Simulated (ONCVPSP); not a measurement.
# Probing ONCVPSP with odd inputs (Fe, ONCV)

Aim: generate and test a potential, then make single odd or senseless changes to its input and see how the program answers each.

Program: ONCVPSP 4.0.1. Reference atom: LDA (Perdew-Wang 92), fully relativistic, spherical and spin-unpolarised. All values are calculated.

9 further runs of the same task are left out: 5 that didn't finish, 4 set aside as unsound or not needed.

## Step 1: The design

The settings as typed:

```json
{
  "element": "iron (Fe, Z = 26)",
  "type": "optimised norm-conserving Vanderbilt (ONCV)",
  "frozen core": "[Ne]",
  "valence charge": "16",
  "reference configuration": "3s2 3p6 3d6 4s1.75 (charge +0.25)",
  "partial waves": "3s+4s: rc 1.25 bohr, ncon 4, nbas 8, qcut 9.2 1/bohr, 2 projectors; 3p: rc 1.00 bohr, ncon 3, nbas 7, qcut 13.9 1/bohr, 1 projector; 3d: rc 1.00 bohr, ncon 4, nbas 9, qcut 17.6 1/bohr, local",
  "local potential": "the d channel",
  "core correction": "Teter function, fcfact 1.75, rcfact 1.6"
}
```

An earlier all-electron run gives the scale for the radii.

All-electron outer shells of the reference configuration (LDA (PZ), scalar-relativistic, ld1.x):

| shell | level (eV) | outermost node (bohr) | outermost maximum (bohr) |
| --- | --- | --- | --- |
| 2p | -699.98 | – | 0.18 |
| 3s | -95.51 | 0.33 | 0.70 |
| 3p | -61.93 | 0.30 | 0.72 |
| 3d | -9.74 | – | 0.71 |
| 4s | -7.18 | 1.00 | 2.35 |
| 4p | -2.84 | 1.10 | 3.13 |

## Step 2: The input that generates

Fe.dat

```
# ATOM AND REFERENCE CONFIGURATION
# atsym  z   nc   nv     iexc    psfile
  Fe 26.00    3    4  -001012      upf
#
#   n    l    f
    1    0    2.00
    2    0    2.00
    2    1    6.00
    3    0    2.00
    3    1    6.00
    3    2    6.00
    4    0    1.75
#
# PSEUDOPOTENTIAL AND OPTIMIZATION
# lmax
    2
#
#   l,   rc,      ep,       ncon, nbas, qcut
    0    1.25    0.00    4    8    9.20
    1    1.00    0.00    3    7   13.90
    2    1.00    0.00    4    9   17.60
#
# LOCAL POTENTIAL
# lloc, lpopt,  rc(5),   dvloc0
    2    5    1.00    0.00
#
# VANDERBILT-KLEINMAN-BYLANDER PROJECTORs
# l, nproj, debl
    0    2    3.90
    1    1    1.10
    2    0    2.40
#
# MODEL CORE CHARGE
# icmod, fcfact, rcfact
    3    1.75    1.60
#
# LOG DERIVATIVE ANALYSIS
# epsh1, epsh2, depsh
   -5.00    5.00    0.04
#
# OUTPUT GRID
# rlmax, drl
    6.00    0.01
#
# TEST CONFIGURATIONS
# ncnf
    4
# nvcnf
#   n    l    f
    4
    3    0    2.00
    3    1    6.00
    3    2    6.00
    4    0    2.00
#
    4
    3    0    2.00
    3    1    6.00
    3    2    6.00
    4    0    1.00
#
    4
    3    0    2.00
    3    1    6.00
    3    2    6.00
    4    0    0.00
#
    5
    3    0    2.00
    3    1    6.00
    3    2    6.00
    4    0    1.00
    4    1    1.00
#
```

Started as:

```
oncvpspr.x < Fe.dat > Fe.out
```

Output in Fe.out (without the consistency checks and plot data):

```text
ONCVPSP  (Optimized Norm-Conservinng Vanderbilt PSeudopotential)
relativistic version 4.0.1

#   n    l    f        energy (Ha)
    1    0    2.00    -2.5664859D+02
    2    0    2.00    -3.0120837D+01
    2    1    6.00    -2.5563723D+01    -2.6021257D+01
    3    0    2.00    -3.5094080D+00
    3    1    6.00    -2.2567388D+00    -2.3138061D+00
    3    2    6.00    -3.5572698D-01    -3.6137016D-01
    4    0    1.75    -2.6361960D-01

Reference configufation results
  iterations    29
  all-electron total energy (Ha)   -1.27015670D+03

Begin loop to  construct optimized pseudo wave functions
and semi-local pseudopoentials for all angular momenta

Calculating optimized projector #   1

 for l=   0

    Fraction of norm inside rc  0.913593
    Optimizing pswf for qcut=   9.19 a_B^-1,  ecut=  42.24 Ha
    Residual kinetic energy error=  1.40D-05 Ha

    Energy error per electron        Cutoff
         Ha          eV             Ha
         0.01000     0.27211       23.24
         0.00100     0.02721       31.51
         0.00010     0.00272       37.33
         0.00001     0.00027       49.47

Calculating optimized projector #   2

 for l=   0

    Fraction of norm inside rc  0.036553
    Optimizing pswf for qcut=   9.19 a_B^-1,  ecut=  42.24 Ha
    Residual kinetic energy error=  7.09D-06 Ha

    Energy error per electron        Cutoff
         Ha          eV             Ha
         0.01000     0.27211        8.05
         0.00100     0.02721       26.89
         0.00010     0.00272       34.97
         0.00001     0.00027       41.56

Calculating optimized projector #   1

 for l=   1

    Fraction of norm inside rc  0.704205
    Optimizing pswf for qcut=  13.89 a_B^-1,  ecut=  96.42 Ha
    Residual kinetic energy error=  2.26D-07 Ha

    Energy error per electron        Cutoff
         Ha          eV             Ha
         0.01000     0.27211       24.60
         0.00100     0.02721       49.39
         0.00010     0.00272       67.86
         0.00001     0.00027       79.77

Calculating optimized projector #   1

 for l=   1

    Fraction of norm inside rc  0.714065
    Optimizing pswf for qcut=  13.89 a_B^-1,  ecut=  96.42 Ha
    Residual kinetic energy error=  2.24D-07 Ha

    Energy error per electron        Cutoff
         Ha          eV             Ha
         0.01000     0.27211       25.19
         0.00100     0.02721       47.02
         0.00010     0.00272       67.37
         0.00001     0.00027       79.52

Calculating optimized projector #   1

 for l=   2

    Fraction of norm inside rc  0.519748
    Optimizing pswf for qcut=  17.60 a_B^-1,  ecut= 154.85 Ha
    Residual kinetic energy error=  9.78D-08 Ha

    Energy error per electron        Cutoff
         Ha          eV             Ha
         0.01000     0.27211       82.05
         0.00100     0.02721      101.72
         0.00010     0.00272      117.84
         0.00001     0.00027      130.82

Calculating optimized projector #   1

 for l=   2

    Fraction of norm inside rc  0.523502
    Optimizing pswf for qcut=  17.60 a_B^-1,  ecut= 154.85 Ha
    Residual kinetic energy error=  9.39D-08 Ha

    Energy error per electron        Cutoff
         Ha          eV             Ha
         0.01000     0.27211       82.35
         0.00100     0.02721      102.02
         0.00010     0.00272      118.14
         0.00001     0.00027      131.09

Construct Vanderbilt / Kleinmman-Bylander projectors

B matrix Hermiticity error, ll=  0  kap= -1
   1   2    3.1942D-04

  Orthonormal projector coefficients  2.7919E+01  3.8706E+00

 Orthonormal scalar projector coefficients, l =  1
  1.4460E+01  1.5960E-04

 Orthonormal spin-orbit projector coefficients, l =  1
  1.2434E-01 -3.7121E-02

 Orthonormal scalar projector coefficients, l =  2

 Orthonormal spin-orbit projector coefficients, l =  2

Model core correction analysis
  based on d2Exc/dn_idn_j

d2excae - all-electron derivatives

   -3.124883D-02   -2.914878D-02   -2.149412D-02   -1.913253D-03
   -2.914883D-02   -2.798863D-02   -2.110525D-02   -2.344424D-03
   -2.149423D-02   -2.110532D-02   -1.934673D-02   -6.426890D-03
   -1.913243D-03   -2.344364D-03   -6.425637D-03   -2.732894D-02

d2excps - pseudofunction derivatives with no core correction

   -4.534908D-02   -4.107461D-02   -3.222752D-02   -2.892947D-03
   -4.107486D-02   -3.956202D-02   -3.146119D-02   -3.217530D-03
   -3.222797D-02   -3.146144D-02   -2.769238D-02   -8.154900D-03
   -2.893011D-03   -3.217424D-03   -8.152898D-03   -3.104658D-02

rms 2nd derivative error    8.496374E-03

rmatch, rhocmatch    0.4070   47.5516

Teter function model core charge with specified parameters

d2excps - pseudofunction derivatives with core correction

   -4.001368D-02   -3.797804D-02   -2.970036D-02   -2.515976D-03
   -3.797805D-02   -3.731003D-02   -2.958780D-02   -3.009962D-03
   -2.970061D-02   -2.958801D-02   -2.610889D-02   -7.984576D-03
   -2.515954D-03   -3.009843D-03   -7.982567D-03   -3.101947D-02

rms 2nd derivative error    6.442185E-03

Pseudoatom total energy -123.866809

Diagnostic tests using Vanderbilt-Kleinman-Bylander pseudopotentials
  relativistic with J = L +/- 1/2 projectors

   l  kap   rcore       rmatch      e in        delta e    norm test   slope test

   0  -1   1.2532997   1.2913526  -3.5094080   0.0000002   1.0001672   1.0001630
   0  -1   1.2532997   1.2913526  -0.2636196   0.0000064   1.0000549   1.0000473

   1  -2   1.0044531   1.0349504  -2.2567388  -0.0000508   0.9999899   1.0000449
   1   1   1.0044531   1.0349504  -2.3138061  -0.0000082   0.9999979   1.0000040

   2  -3   1.0044531   1.0349504  -0.3557270  -0.0022420   0.9998391   0.9946557
   2   2   1.0044531   1.0349504  -0.3613702   0.0034012   1.0002395   1.0080197

Diagnostic tests using Vanderbilt-Kleinman-Bylander pseudopotentials
  relativistic with scalar and spin-orbit non-local projectors

   l  kap   rcore       rmatch      e in        delta e    norm test   slope test

   0  -1   1.2532997   1.2913526  -3.5094080   0.0000002   1.0001672   1.0001630
   0  -1   1.2532997   1.2913526  -0.2636196   0.0000064   1.0000549   1.0000473

   1  -2   1.0044531   1.0349504  -2.2567388  -0.0000809   0.9999925   1.0000317
   1   1   1.0044531   1.0349504  -2.3138061  -0.0000388   1.0000006   0.9999914

   2  -3   1.0044531   1.0349504  -0.3557270  -0.0022420   0.9998391   0.9946557
   2   2   1.0044531   1.0349504  -0.3613702   0.0034012   1.0002395   1.0080197

Ghost test for J = L + 1/2

 Testing for bound ghosts
   n   l    E NL Schr. Eq   E Basis Diag.   E Cutoff

   1   0       -3.509408       -3.509395    167.85
   2   0       -0.263613       -0.081692    167.85

   2   1       -2.256790       -2.255543    153.11

 Testing for highly-localized positive-energy ghosts
       l    <radius>/rc     E Basis Diag.   E Cutoff

       0        0.516747        9.681756    167.85  WARNING - GHOST(+)

Ghost test for J = L - 1/2

 Testing for bound ghosts
   n   l    E NL Schr. Eq   E Basis Diag.   E Cutoff

   1   0       -3.509408       -3.509395    167.85
   2   0       -0.263613       -0.081692    167.85

   2   1       -2.313814       -2.312706    153.11

 Testing for highly-localized positive-energy ghosts
       l    <radius>/rc     E Basis Diag.   E Cutoff

       0        0.516747        9.681756    167.85  WARNING - GHOST(+)

Test configuration 0

   n   l kap    f        eae           eps        diff
   1   0  -1  2.0000 -256.64859215
   2   0  -1  2.0000  -30.12083657
   2   1  -2  4.0000  -25.56372270
   2   1   1  2.0000  -26.02125724
   3   0  -1  2.0000   -3.50940802   -3.50940783    1.85E-07
   3   1  -2  4.0000   -2.25673882   -2.25678962   -5.08E-05
   3   1   1  2.0000   -2.31380614   -2.31381434   -8.20E-06
   3   2  -3  3.6000   -0.35572698   -0.35796893   -2.24E-03
   3   2   2  2.4000   -0.36137016   -0.35796893    3.40E-03
   4   0  -1  1.7500   -0.26361960   -0.26361317    6.43E-06

    Total energies and differences
      AE_ref= -1.27015670E+03  AE_tst= -1.27015670E+03  dif=  0.00E+00
      PS_ref= -1.23866809E+02  PS_tst= -1.23866809E+02  dif= -2.84E-14
      PSP excitation error=  2.84E-14

Test configuration 1

   n   l kap    f        eae           eps        diff
   1   0  -1  2.0000 -256.57468225
   2   0  -1  2.0000  -30.04833036
   2   1  -2  4.0000  -25.49109847
   2   1   1  2.0000  -25.94862156
   3   0  -1  2.0000   -3.43582555   -3.43587541   -4.99E-05
   3   1  -2  4.0000   -2.18305120   -2.18313215   -8.10E-05
   3   1   1  2.0000   -2.24014131   -2.24017846   -3.72E-05
   3   2  -3  3.6000   -0.28266287   -0.28488239   -2.22E-03
   3   2   2  2.4000   -0.28828840   -0.28488239    3.41E-03
   4   0  -1  2.0000   -0.20144590   -0.20144461    1.29E-06

    Total energies and differences
      AE_ref= -1.27015670E+03  AE_tst= -1.27021478E+03  dif= -5.81E-02
      PS_ref= -1.23866809E+02  PS_tst= -1.23924885E+02  dif= -5.81E-02
      PSP excitation error= -1.11E-06

Test configuration 2

   n   l kap    f        eae           eps        diff
   1   0  -1  2.0000 -256.89326484
   2   0  -1  2.0000  -30.35995208
   2   1  -2  4.0000  -25.80330463
   2   1   1  2.0000  -26.26088502
   3   0  -1  2.0000   -3.75204274   -3.75188317    1.60E-04
   3   1  -2  4.0000   -2.49963865   -2.49957848    6.02E-05
   3   1   1  2.0000   -2.55664005   -2.55654279    9.73E-05
   3   2  -3  3.6000   -0.59574926   -0.59808197   -2.33E-03
   3   2   2  2.4000   -0.60146043   -0.59808197    3.38E-03
   4   0  -1  1.0000   -0.46399159   -0.46395798    3.36E-05

    Total energies and differences
      AE_ref= -1.27015670E+03  AE_tst= -1.26988499E+03  dif=  2.72E-01
      PS_ref= -1.23866809E+02  PS_tst= -1.23595109E+02  dif=  2.72E-01
      PSP excitation error=  1.40E-05

Test configuration 3

   n   l kap    f        eae           eps        diff
   1   0  -1  2.0000 -257.26372924
   2   0  -1  2.0000  -30.71965413
   2   1  -2  4.0000  -26.16390496
   2   1   1  2.0000  -26.62157502
   3   0  -1  2.0000   -4.11708634   -4.11671277    3.74E-04
   3   1  -2  4.0000   -2.86483277   -2.86459268    2.40E-04
   3   1   1  2.0000   -2.92176229   -2.92149748    2.65E-04
   3   2  -3  3.6000   -0.95440947   -0.95694253   -2.53E-03
   3   2   2  2.4000   -0.96024876   -0.95694253    3.31E-03
   4   0  -1  0.0000   -0.74808833   -0.74808833    0.00E+00

    Total energies and differences
      AE_ref= -1.27015670E+03  AE_tst= -1.26927916E+03  dif=  8.78E-01
      PS_ref= -1.23866809E+02  PS_tst= -1.22989345E+02  dif=  8.77E-01
      PSP excitation error=  7.98E-05

Test configuration 4

   n   l kap    f        eae           eps        diff
   1   0  -1  2.0000 -256.63851770
   2   0  -1  2.0000  -30.10885098
   2   1  -2  4.0000  -25.55178383
   2   1   1  2.0000  -26.00932866
   3   0  -1  2.0000   -3.49933412   -3.49924259    9.15E-05
   3   1  -2  4.0000   -2.24666009   -2.24660239    5.77E-05
   3   1   1  2.0000   -2.30370937   -2.30361696    9.24E-05
   3   2  -3  3.6000   -0.34405419   -0.34625778   -2.20E-03
   3   2   2  2.4000   -0.34972710   -0.34625778    3.47E-03
   4   0  -1  1.0000   -0.24104117   -0.24097630    6.49E-05
   4   1  -2  0.6667   -0.08201453   -0.08204318   -2.87E-05
   4   1   1  0.3333   -0.08406809   -0.08407970   -1.16E-05

    Total energies and differences
      AE_ref= -1.27015670E+03  AE_tst= -1.27006134E+03  dif=  9.54E-02
      PS_ref= -1.23866809E+02  PS_tst= -1.23771517E+02  dif=  9.53E-02
      PSP excitation error=  6.87E-05
```

Run time: 3.1 s. Hardware: 1 thread, shared host.

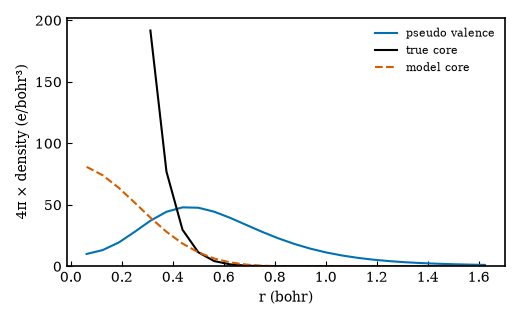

Valence density, true core and model core. The true core is left out near the nucleus, where the program caps it.

## Step 3: Transferability, from the output's test configurations

Excitation and ionisation energies from 3s2 3p6 3d6 4s1.75, with the error of the potential.

```tsv
valence configuration	charge	ΔE all-electron (eV)	error AE − PS (meV)
3s2 3p6 3d6 4s2	0	-1.580	0.0
3s2 3p6 3d6 4s1	+1	7.394	+0.4
3s2 3p6 3d6 4s0	+2	23.879	+2.2
3s2 3p6 3d6 4s1 4p1	0	2.595	+1.9
```

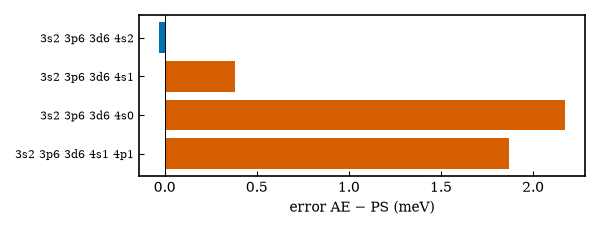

Error of the potential in each test configuration.

(Continued in part 2 of 2.)
